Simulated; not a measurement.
## Nudged elastic band, with input and output: SnH₄BrClO

The run: nudged elastic band of SnH₄BrClO. Method and program: RKS PBE0/def2-SVP.

It belongs to a series of runs on one base structure; here: band between the two ends. Figures and captions count atoms from 1; the log counts them from 0 in places.

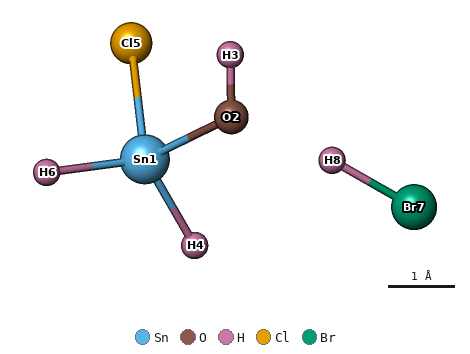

The structure as given in the input (ball-and-stick view, seen at a tilt; atoms are numbered from 1 in the order of the input). Sticks mark near contacts.

## Input file
```yaml
crystal:
  periodic: [false, false, false]
  atoms:
    - { symbol: Sn, position_ang: [-0.168618, -0.207595, -0.179333] }
    - { symbol: O, position_ang: [-0.21177, 0.350435, 1.744188] }
    - { symbol: H, position_ang: [-1.094598, 0.53114, 2.090856] }
    - { symbol: H, position_ang: [1.292941, 0.41253, -0.77529] }
    - { symbol: Cl, position_ang: [-1.977224, 0.915578, -1.165031] }
    - { symbol: H, position_ang: [-0.489696, -1.878508, -0.253774] }
    - { symbol: Br, position_ang: [2.068877, 2.409374, 2.384014] }
    - { symbol: H, position_ang: [0.960788, 1.462644, 2.202869] }
basis:
  gaussian: { orbitals: def2-SVP }
hamiltonian:
  xc: pbe0
neb:
  order_check: false
  images: 5
  f_tol: 0.03
  max_iterations: 60
  final_atoms:
    - { symbol: Sn, position_ang: [-0.22311999, 0.52974839, -0.17677296] }
    - { symbol: O, position_ang: [0.74820187, -0.21581409, 2.20118227] }
    - { symbol: H, position_ang: [0.05703695, -0.43676321, 2.83769613] }
    - { symbol: H, position_ang: [1.30328303, -0.09623209, -0.57058099] }
    - { symbol: Cl, position_ang: [-1.09826753, 1.22321152, -2.26812684] }
    - { symbol: H, position_ang: [-1.50209328, -0.37593523, 0.48266465] }
    - { symbol: Br, position_ang: [0.0281094, 2.71716535, 1.0483625] }
    - { symbol: H, position_ang: [1.06754955, 0.65021736, 2.49407423] }
  initial_path:
    images:
      - { positions_ang: [[-0.168618, -0.207595, -0.179333], [-0.21177, 0.350435, 1.744188], [-1.094598, 0.53114, 2.090856], [1.292941, 0.41253, -0.77529], [-1.977224, 0.915578, -1.165031], [-0.489696, -1.878508, -0.253774], [2.068877, 2.409374, 2.384014], [0.960788, 1.462644, 2.202869]] }
      - { positions_ang: [[-0.10255929, -0.15495037, -0.1082505], [-0.15182605, 0.26786556, 1.94214603], [-1.04460855, 0.29594143, 2.28390099], [1.4235974, 0.25696667, -0.6843531], [-1.69168505, 1.222375, -1.08536387], [-0.57557909, -1.7593831, -0.32597416], [1.72614369, 2.45498325, 1.85695417], [0.79721695, 1.41179956, 2.16943945]] }
      - { positions_ang: [[-0.03650059, -0.10230575, -0.03716801], [-0.09188209, 0.18529612, 2.14010406], [-0.99461909, 0.06074286, 2.47694597], [1.55425379, 0.10140335, -0.5934162], [-1.4061461, 1.529172, -1.00569674], [-0.66146219, -1.6402582, -0.39817433], [1.38341037, 2.50059249, 1.32989433], [0.63364589, 1.36095512, 2.1360099]] }
      - { positions_ang: [[0.02955812, -0.04966112, 0.03391449], [-0.03193814, 0.10272668, 2.33806209], [-0.94462964, -0.1744557, 2.66999096], [1.68491019, -0.05415998, -0.5024793], [-1.12060715, 1.83596901, -0.92602961], [-0.74734528, -1.5211333, -0.47037449], [1.04067706, 2.54620174, 0.8028345], [0.47007484, 1.31011068, 2.10258036]] }
      - { positions_ang: [[-0.05466792, 0.14347538, -0.03631466], [0.22810853, -0.00345358, 2.29243548], [-0.61074077, -0.26189154, 2.72589268], [1.55770113, -0.06818402, -0.52517986], [-1.11316061, 1.63171651, -1.37339535], [-0.99892795, -1.13940061, -0.15269477], [0.70315451, 2.60318961, 0.88467717], [0.66923308, 1.09014624, 2.23307832]] }
      - { positions_ang: [[-0.13889395, 0.33661188, -0.10654381], [0.4881552, -0.10963383, 2.24680887], [-0.27685191, -0.34932738, 2.78179441], [1.43049208, -0.08220805, -0.54788043], [-1.10571407, 1.42746401, -1.82076109], [-1.25051061, -0.75766792, 0.16498494], [0.36563195, 2.66017748, 0.96651983], [0.86839131, 0.8701818, 2.36357627]] }
      - { positions_ang: [[-0.22311999, 0.52974839, -0.17677296], [0.74820187, -0.21581409, 2.20118227], [0.05703695, -0.43676321, 2.83769613], [1.30328303, -0.09623209, -0.57058099], [-1.09826753, 1.22321152, -2.26812684], [-1.50209328, -0.37593523, 0.48266465], [0.0281094, 2.71716535, 1.0483625], [1.06754955, 0.65021736, 2.49407423]] }
```

Launched with:
```bash
dft run input.yaml --threads 4 --pin off --max-ram 5120MiB --backend cpu --events-out ev --progress --plain --runs-dir out
```

## Output
```
Engine: dft, aarch64-unknown-linux-gnu
Functional definition: PBE0
  parameter a = 0.25
  parameter kappa = 0.804
  parameter beta = 0.06672455060314922
  exchange = (1 - a)*pbe_x(kappa = kappa, mu = beta*pi^2/3) + a*exact_x
  correlation = pbe_c(beta = beta)
1227 factors; integrals over basis functions are off by at most 3.3e-4 eV
mean field evaluation 1: about -90481.3838 eV, gradient 4.7e1 eV
mean field evaluation 2: about -90468.7540 eV, gradient 9.2e1 eV
mean field evaluation 4: about -90485.4923 eV, gradient 4.1e0 eV
mean field evaluation 8: about -90485.5613 eV, gradient 1.4e-1 eV
mean field evaluation 16: about -90485.5613 eV, gradient 5.2e-5 eV
mean field -90485.56131439 eV, -3325.2830449876 hartree, gradient 5.2e-5 eV, S^2 0.000000; 0 other end points of the search recorded, 0 dependent functions left out
the calculation of the forces begins
reference -90485.56134498 eV, -3325.2830461116 hartree; 43, 43 occupied and 67, 67 virtual orbitals, 1227 factors
1227 factors; integrals over basis functions are off by at most 8.7e-4 eV
mean field evaluation 32: about -90486.5172 eV, gradient 3.9e-5 eV
mean field -90486.51717721 eV, -3325.3181722982 hartree, gradient 3.9e-5 eV, S^2 0.000000; 0 other end points of the search recorded, 0 dependent functions left out
[... from here on the field's lines of each further geometry are left out, up to the last ...]
NEB iter   1: max|band force component| = 2.628e0 eV/Å  barrier→ = 1.8149 eV  barrier← = 2.7707 eV  Δτ_max = 0.2000 Å  (186 SCF iters)
NEB iter   2: max|band force component| = 2.017e0 eV/Å  barrier→ = 0.7565 eV  barrier← = 1.7123 eV  Δτ_max = 0.2000 Å  (146 SCF iters)
NEB iter   3: max|band force component| = 1.605e0 eV/Å  barrier→ = 0.2666 eV  barrier← = 1.2225 eV  Δτ_max = 0.2000 Å  (149 SCF iters)
NEB iter   4: max|band force component| = 4.713e0 eV/Å  barrier→ = 0.1139 eV  barrier← = 1.0698 eV  Δτ_max = 0.0991 Å  (151 SCF iters)
NEB iter   5: max|band force component| = 1.329e0 eV/Å  barrier→ = 0.0995 eV  barrier← = 1.0553 eV  Δτ_max = 0.1709 Å  (149 SCF iters)
NEB iter   6: max|band force component| = 2.814e-1 eV/Å  barrier→ = 0.0719 eV  barrier← = 1.0277 eV  CI = image 2  Δτ_max = 0.2000 Å  (145 SCF iters)
NEB iter   7: max|band force component| = 1.401e0 eV/Å  barrier→ = 0.1055 eV  barrier← = 1.0613 eV  CI = image 2  Δτ_max = 0.0999 Å  (148 SCF iters)
NEB iter   8: max|band force component| = 9.117e-1 eV/Å  barrier→ = 0.1501 eV  barrier← = 1.1060 eV  CI = image 2  Δτ_max = 0.0993 Å  (139 SCF iters)
NEB iter   9: max|band force component| = 5.109e-1 eV/Å  barrier→ = 0.1676 eV  barrier← = 1.1234 eV  CI = image 2  Δτ_max = 0.0980 Å  (149 SCF iters)
NEB iter  10: max|band force component| = 2.779e-1 eV/Å  barrier→ = 0.1643 eV  barrier← = 1.1202 eV  CI = image 2  Δτ_max = 0.0510 Å  (142 SCF iters)
NEB iter  11: max|band force component| = 1.010e-1 eV/Å  barrier→ = 0.1616 eV  barrier← = 1.1174 eV  CI = image 2  Δτ_max = 0.0425 Å  (145 SCF iters)
NEB iter  12: max|band force component| = 7.191e-2 eV/Å  barrier→ = 0.1600 eV  barrier← = 1.1158 eV  CI = image 2  Δτ_max = 0.0952 Å  (144 SCF iters)
NEB iter  13: max|band force component| = 1.905e-1 eV/Å  barrier→ = 0.1589 eV  barrier← = 1.1148 eV  CI = image 2  Δτ_max = 0.0479 Å  (142 SCF iters)
NEB iter  14: max|band force component| = 1.274e-1 eV/Å  barrier→ = 0.1581 eV  barrier← = 1.1139 eV  CI = image 2  Δτ_max = 0.0483 Å  (143 SCF iters)
NEB iter  15: max|band force component| = 1.214e-1 eV/Å  barrier→ = 0.1576 eV  barrier← = 1.1134 eV  CI = image 2  Δτ_max = 0.0478 Å  (144 SCF iters)
NEB iter  16: max|band force component| = 1.077e-1 eV/Å  barrier→ = 0.1573 eV  barrier← = 1.1132 eV  CI = image 2  Δτ_max = 0.0477 Å  (137 SCF iters)
NEB iter  17: max|band force component| = 9.214e-2 eV/Å  barrier→ = 0.1572 eV  barrier← = 1.1130 eV  CI = image 2  Δτ_max = 0.0482 Å  (135 SCF iters)
NEB iter  18: max|band force component| = 8.295e-2 eV/Å  barrier→ = 0.1571 eV  barrier← = 1.1130 eV  CI = image 2  Δτ_max = 0.0965 Å  (137 SCF iters)
NEB iter  19: max|band force component| = 1.213e-1 eV/Å  barrier→ = 0.1571 eV  barrier← = 1.1129 eV  CI = image 2  Δτ_max = 0.0947 Å  (130 SCF iters)
NEB iter  20: max|band force component| = 1.284e-1 eV/Å  barrier→ = 0.1570 eV  barrier← = 1.1129 eV  CI = image 2  Δτ_max = 0.0948 Å  (129 SCF iters)
NEB iter  21: max|band force component| = 1.789e-1 eV/Å  barrier→ = 0.1570 eV  barrier← = 1.1129 eV  CI = image 2  Δτ_max = 0.0481 Å  (123 SCF iters)
NEB iter  22: max|band force component| = 1.213e-1 eV/Å  barrier→ = 0.1570 eV  barrier← = 1.1129 eV  CI = image 2  Δτ_max = 0.0477 Å  (126 SCF iters)
NEB iter  23: max|band force component| = 1.335e-1 eV/Å  barrier→ = 0.1570 eV  barrier← = 1.1129 eV  CI = image 2  Δτ_max = 0.0239 Å  (128 SCF iters)
NEB iter  24: max|band force component| = 1.198e-1 eV/Å  barrier→ = 0.1570 eV  barrier← = 1.1129 eV  CI = image 2  Δτ_max = 0.0238 Å  (119 SCF iters)
NEB iter  25: max|band force component| = 9.372e-2 eV/Å  barrier→ = 0.1570 eV  barrier← = 1.1129 eV  CI = image 2  Δτ_max = 0.0239 Å  (118 SCF iters)
NEB iter  26: max|band force component| = 3.432e-2 eV/Å  barrier→ = 0.1570 eV  barrier← = 1.1129 eV  CI = image 2  Δτ_max = 0.0475 Å  (125 SCF iters)
NEB iter  27: max|band force component| = 4.470e-2 eV/Å  barrier→ = 0.1570 eV  barrier← = 1.1129 eV  CI = image 2  Δτ_max = 0.0239 Å  (125 SCF iters)
NEB iter  28: max|band force component| = 8.240e-2 eV/Å  barrier→ = 0.1570 eV  barrier← = 1.1129 eV  CI = image 2  Δτ_max = 0.0120 Å  (125 SCF iters)
NEB iter  29: max|band force component| = 3.674e-2 eV/Å  barrier→ = 0.1570 eV  barrier← = 1.1129 eV  CI = image 2  Δτ_max = 0.0239 Å  (112 SCF iters)
NEB iter  30: max|band force component| = 1.053e-1 eV/Å  barrier→ = 0.1570 eV  barrier← = 1.1129 eV  CI = image 2  Δτ_max = 0.0120 Å  (118 SCF iters)
the calculation of the forces begins
reference -90486.28564890 eV, -3325.3096637900 hartree; 43, 43 occupied and 67, 67 virtual orbitals, 1228 factors
1228 factors; integrals over basis functions are off by at most 7.0e-4 eV
mean field evaluation 1152: about -90485.4043 eV, gradient 5.5e-3 eV
mean field -90485.40428144 eV, -3325.2772741329 hartree, gradient 8.6e-6 eV, S^2 0.000000; 1 other end points of the search recorded, 0 dependent functions left out
the calculation of the forces begins
reference -90485.40431044 eV, -3325.2772751988 hartree; 43, 43 occupied and 67, 67 virtual orbitals, 1228 factors
NEB iter  31: max|band force component| = 1.379e-2 eV/Å  barrier→ = 0.1570 eV  barrier← = 1.1129 eV  CI = image 2  Δτ_max = 0.0000 Å  (242 SCF iters)
```

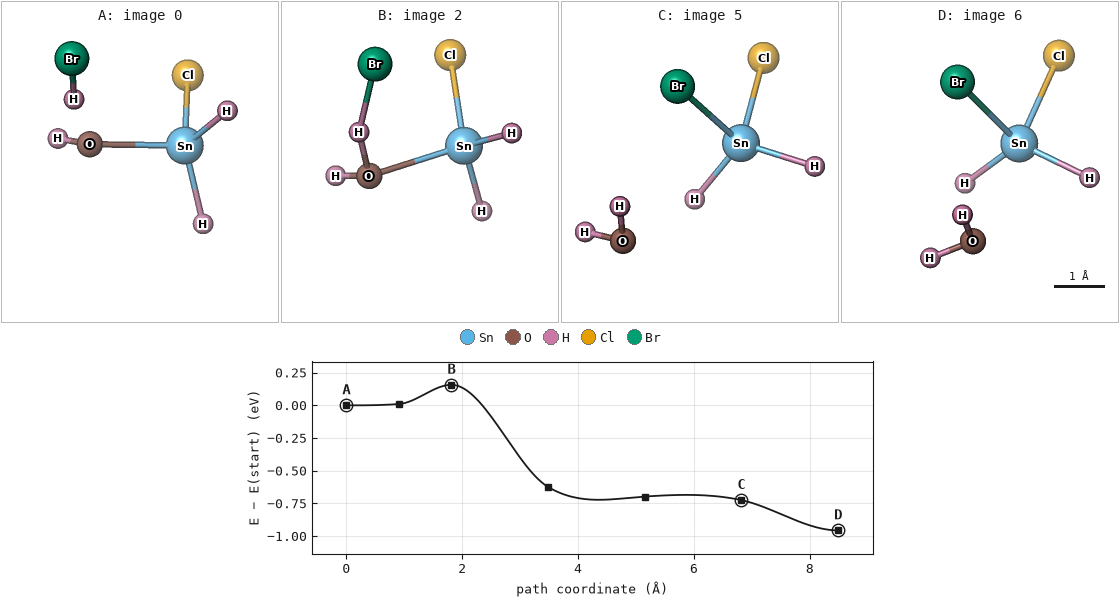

Images of the last band (counted from 0; ball-and-stick, seen at a tilt) above the energy along the path; the line is a cubic interpolation that uses the forces. The highest image is number 2, 0.157 eV above the start and 1.113 eV above the end (the climbing image); the end lies 0.956 eV below the start. The path is 8.49 Å long. The band converged in 31 iterations.

```
Total energy: -90485.40431044 eV, -3325.2772751988 hartree
Atom 0 at     0.028212    -0.061757    -0.088842 Å, force    -0.000022    -0.000022    -0.000009 eV/Å
Atom 1 at    -0.065134     0.150064     1.984558 Å, force     0.000014     0.000016    -0.000033 eV/Å
Atom 2 at    -0.953328     0.245607     2.359792 Å, force     0.000001     0.000032    -0.000008 eV/Å
Atom 3 at     1.621664     0.116628    -0.611940 Å, force    -0.000033     0.000018     0.000018 eV/Å
Atom 4 at    -1.522252     1.427852    -0.989974 Å, force     0.000021    -0.000030     0.000025 eV/Å
Atom 5 at    -0.710935    -1.598141    -0.202442 Å, force     0.000018     0.000013    -0.000000 eV/Å
Atom 6 at     1.433378     2.524423     1.533079 Å, force     0.000037     0.000039     0.000006 eV/Å
Atom 7 at     0.549094     1.190923     2.064268 Å, force    -0.000036    -0.000066     0.000002 eV/Å
Dipole moment:    -0.429121    -1.042517    -0.140313 e Å
this run last wrote the band of iteration 31 to [file]
```

## The last band as extended XYZ (Å, eV, eV/Å)
```
8
Properties=species:S:1:pos:R:3:forces:R:3 image=0 energy=-90485.56131
Sn   -0.1686   -0.2076   -0.1793    0.0019   0.0209   0.0024
O    -0.2118    0.3504    1.7442    0.0207  -0.0108   0.0003
H    -1.0946    0.5311    2.0909   -0.0219   0.0055   0.0060
H     1.2929    0.4125   -0.7753    0.0034  -0.0076  -0.0046
Cl   -1.9772    0.9156   -1.1650   -0.0007  -0.0116  -0.0002
H    -0.4897   -1.8785   -0.2538   -0.0038   0.0035  -0.0035
Br    2.0689    2.4094    2.3840   -0.0216  -0.0192  -0.0025
H     0.9608    1.4626    2.2029    0.0219   0.0194   0.0021
8
Properties=species:S:1:pos:R:3:forces:R:3 image=1 energy=-90485.55137
Sn   -0.1265   -0.2177   -0.1302   -0.0066  -0.0074  -0.0015
O    -0.1189    0.1795    1.8365   -0.0031   0.0019  -0.0065
H    -0.9941    0.2436    2.2403   -0.0027   0.0009  -0.0057
H     1.4392    0.1794   -0.6418   -0.0076   0.0019  -0.0004
Cl   -1.7023    1.2383   -1.0738   -0.0071  -0.0090  -0.0050
H    -0.7221   -1.8015   -0.3291   -0.0004  -0.0094  -0.0050
Br    1.7539    2.6659    2.0303    0.0142   0.0063   0.0219
H     0.8515    1.5081    2.1163    0.0132   0.0150   0.0022
8
Properties=species:S:1:pos:R:3:forces:R:3 image=2 energy=-90485.40428
Sn    0.0282   -0.0618   -0.0888    0.0000   0.0000   0.0000
O    -0.0651    0.1501    1.9846    0.0000   0.0000   0.0000
H    -0.9533    0.2456    2.3598    0.0000   0.0000   0.0000
H     1.6217    0.1166   -0.6119    0.0000   0.0000   0.0000
Cl   -1.5223    1.4279   -0.9900    0.0000   0.0000   0.0000
H    -0.7109   -1.5981   -0.2024    0.0000   0.0000   0.0000
Br    1.4334    2.5244    1.5331    0.0000   0.0000   0.0000
H     0.5491    1.1909    2.0643    0.0000  -0.0001   0.0000
8
Properties=species:S:1:pos:R:3:forces:R:3 image=3 energy=-90486.18468
Sn    0.4138    0.2195   -0.1611    0.1033   0.0669  -0.0128
O    -0.4236    0.1836    2.2569   -0.0887   0.0065   0.0673
H    -1.3540    0.4020    2.3866   -0.0902   0.0474   0.0086
H     1.5788    0.2265   -1.4152   -0.0212   0.0237  -0.2080
Cl   -1.5164    1.3523   -0.8910   -0.0079  -0.0102   0.0311
H    -0.0807   -1.3841    0.1707    0.1508   0.0605   0.0958
Br    1.6842    2.0190    1.1858    0.0727  -0.1349  -0.0964
H     0.0787    0.9769    2.5159   -0.1188  -0.0597   0.1144
8
Properties=species:S:1:pos:R:3:forces:R:3 image=4 energy=-90486.25838
Sn    0.3801    0.4408   -0.6020    0.0029  -0.0004   0.0110
O    -0.3161   -0.1781    2.8696    0.0001   0.0087  -0.0158
H    -1.1538    0.2187    3.1319   -0.0025   0.0084  -0.0042
H     1.5456    0.2358   -1.8289    0.0008   0.0066   0.0020
Cl   -1.5326    1.3216   -1.6437   -0.0052  -0.0053   0.0235
H    -0.0871   -0.8667    0.3661    0.0039  -0.0182  -0.0096
Br    1.2534    2.2508    0.8943    0.0076  -0.0040   0.0045
H     0.2912    0.5727    2.8611   -0.0075   0.0042  -0.0113
8
Properties=species:S:1:pos:R:3:forces:R:3 image=5 energy=-90486.28562
Sn    0.0430    0.5169   -0.4839   -0.0150   0.0010   0.0081
O     0.3651   -0.2658    2.7486    0.0295   0.0001  -0.0081
H    -0.5363   -0.1905    3.0829    0.0254  -0.0180  -0.0068
H     1.4941    0.0922   -1.2674    0.0065  -0.0178   0.0399
Cl   -1.4249    1.3364   -2.1294    0.0193   0.0082  -0.0379
H    -0.8354   -0.6576    0.3580   -0.0504   0.0127   0.0007
Br    0.5763    2.5264    0.9177   -0.0317   0.0104   0.0054
H     0.6988    0.6376    2.8219    0.0164   0.0034  -0.0012
8
Properties=species:S:1:pos:R:3:forces:R:3 image=6 energy=-90486.51718
Sn   -0.2231    0.5297   -0.1768    0.0005  -0.0058  -0.0042
O     0.7482   -0.2158    2.2012    0.0033   0.0042  -0.0017
H     0.0570   -0.4368    2.8377    0.0000   0.0009   0.0005
H     1.3033   -0.0962   -0.5706   -0.0024   0.0003   0.0022
Cl   -1.0983    1.2232   -2.2681    0.0008   0.0019   0.0038
H    -1.5021   -0.3759    0.4827   -0.0006   0.0004  -0.0017
Br    0.0281    2.7172    1.0484   -0.0007   0.0016  -0.0010
H     1.0675    0.6502    2.4941   -0.0010  -0.0035   0.0021
```

## Summary

- outcome: converged
- highest image above the start: 0.157 eV
- highest image above the end: 1.113 eV
- hardware: 4 threads of Arm Neoverse V1, 24 GiB of memory available, shared host
- wall time: 5.4 min (CPU time 20 min)
- peak memory: 0.33 GiB

## Notes

Whether the highest image is a saddle point, and of what order, was not checked.
